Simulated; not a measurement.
The neutral lawrencium atom in the configuration [Rn] 5f14 7s2 7p1 (high spin). It is put inside a hard spherical wall of varying radius. The calculation used the in-house radial solver at this level: scalar-relativistic Kohn-Sham, PBE, spin-polarised, spherical densities, finite nucleus. Wanted, and plotted below: the pressure on the wall (left axis) and the energy above the free species (right axis).

The pressure grows from 0.099 GPa at 10 bohr through 37 GPa at 5 bohr to 36000 GPa at 2 bohr, and the energy above the free species from 0.157 eV through 10.6 eV to 750.8 eV. The pressure is −dE/dV with V = 4πR³/3.

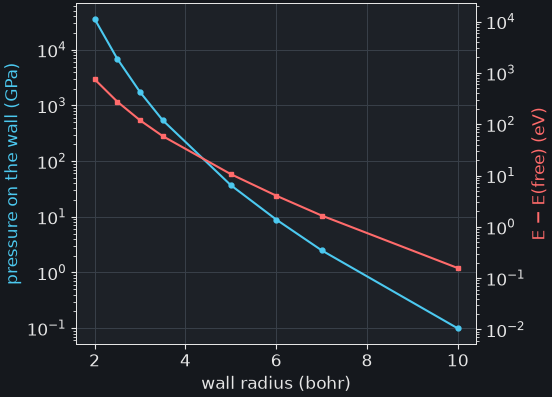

Run times: 10 timed runs behind this took 0.3 to 0.37 s of wall time each (median 0.34 s), on one thread (processor not recorded).
